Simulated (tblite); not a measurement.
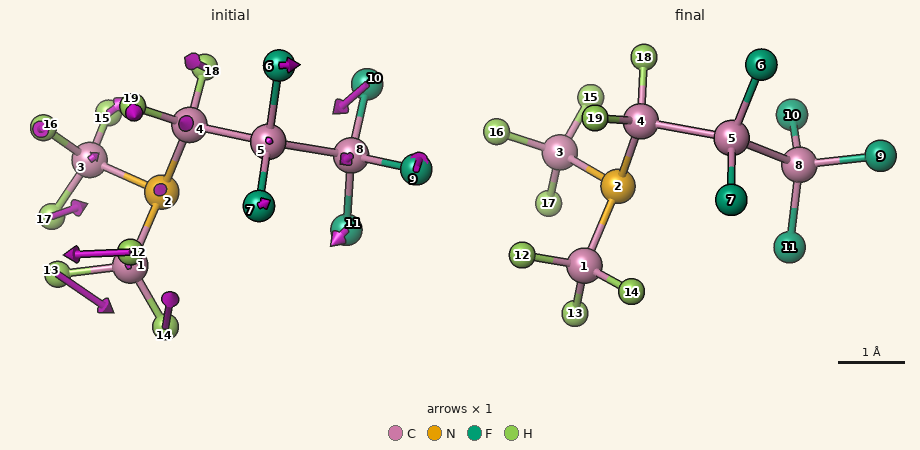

The structure of C5H8F5N before (left) and after (right) a relaxation, at one scale. The purple arrows give the displacements, at their true length.

The picture is a ball-and-stick view, seen at a tilt.

The calculation used GFN2-xTB geometry optimisation, gas phase in tblite 0.8.0. 

Question: Summarise the run.

Answer: The largest move after the best rigid fit is that of H13, 1.17 Å. Largest moves by element: H 1.17 Å, F 0.86 Å, C 0.35 Å, N 0.25 Å. Among the contacts that change: C1–H13 1.149 → 1.087 Å, C8–F9 1.395 → 1.333 Å, C8–F11 1.383 → 1.329 Å, C5–F6 1.405 → 1.358 Å. Bond angles that change, for instance: C5–C8–F9 104.5° → 111.4°, N2–C4–C5 117.8° → 111.5°, H15–C3–H17 114.6° → 108.5°. Groups turn about C1–N2 by about 60°, N2–C4 by about 20°. Over 114 geometry steps the energy falls by 91.5 kJ/mol. Cost: 0.74 s on 2 threads of Intel(R) Xeon(R) Platinum 8488C (shared host).
